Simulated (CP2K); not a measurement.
# F 1s spectrum of sulfur tetrafluoride

The F K edge of one free molecule of sulfur tetrafluoride (SF₄), computed by linear-response time-dependent DFT in CP2K (PBE with 45 % exact exchange, aug-cc-pVTZ basis) at a relaxed geometry; the core level is corrected by the GW2X method. Each line is drawn as a Gaussian of 0.6 eV full width. Dashed lines mark the ionisation thresholds.

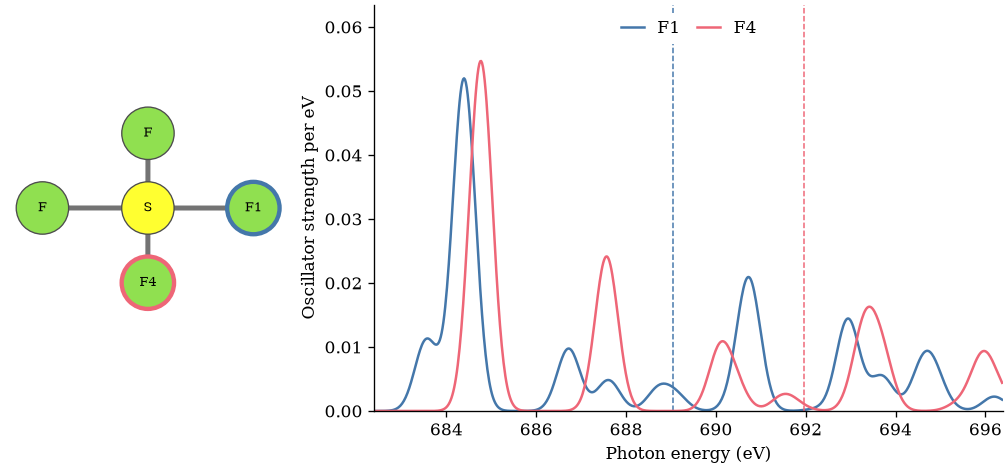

**Which F atom has its first maximum at the lowest photon energy?** F1 (bonded to S at 1.692 Å), at 683.6 eV.

**How far apart are the first maxima of F1 and F4?** 1.2 eV.

The level of F4 is the deepest: its ionisation energy, 692.0 eV, exceeds that of F1 by 2.9 eV. F1 and F4 stand for several atoms each with the same bonds; the curves are for one atom. Vibrations and relativity are left out; lines and thresholds can be off by up to about 3 eV. Lines above the threshold stand for a continuum and depend on the basis set.

Run time: 47 s on 2 threads of Arm Neoverse V1, shared host (CP2K, core-level spectrum, PBEh(45%), all-electron, F4S, 5 atoms, basis aug-cc-pVTZ).
